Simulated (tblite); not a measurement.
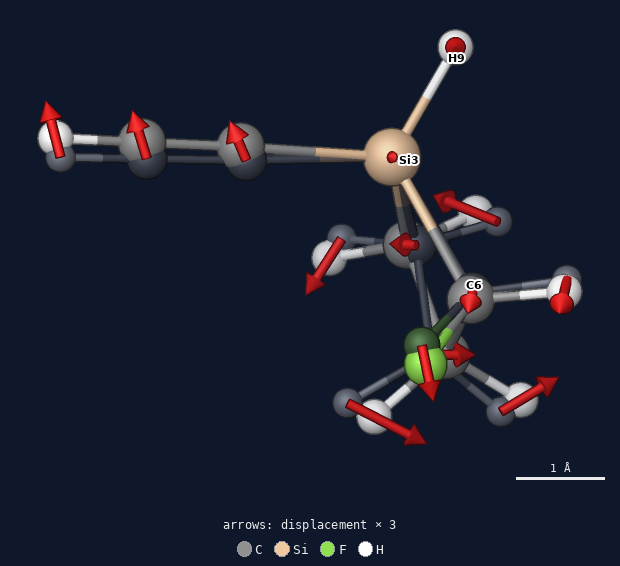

A relaxation of C5H7FSi. The starting structure is drawn faded, the final one solid; red arrows show the displacements, 3 times their true length. The two geometries are superimposed by the best rigid fit.

Style: ball-and-stick. Shown from a free direction.

Method: tblite, GFN2-xTB geometry optimisation, gas phase. 

**Which element moves most?**

Hydrogen: up to 0.35 Å, against 0.22 Å for fluorine.

**What happened in the run?**

Over 68 geometry steps the energy falls by 63.5 kJ/mol. The largest move after the best rigid fit is that of an H atom, 0.35 Å. Largest moves by element: H 0.35 Å, F 0.22 Å, C 0.20 Å, Si 0.03 Å. Some distances before and after: C–Si 1.852 → 1.938 Å, C–Si 1.844 → 1.917 Å, C–C 1.477 → 1.543 Å, C–Si 1.798 → 1.844 Å. Among the angles between lasting bonds that change: F–C–H 115.2° → 105.4°, Si–C–F 111.3° → 118.7°, C–C–H 116.3° → 109.0°.

The GFN2-xTB geometry optimisation behind this (14 atoms in its input) took 0.61 s of wall time on one thread of Arm Neoverse N1, with a peak memory of 0.18 GiB. The host was shared, so the time is rough.
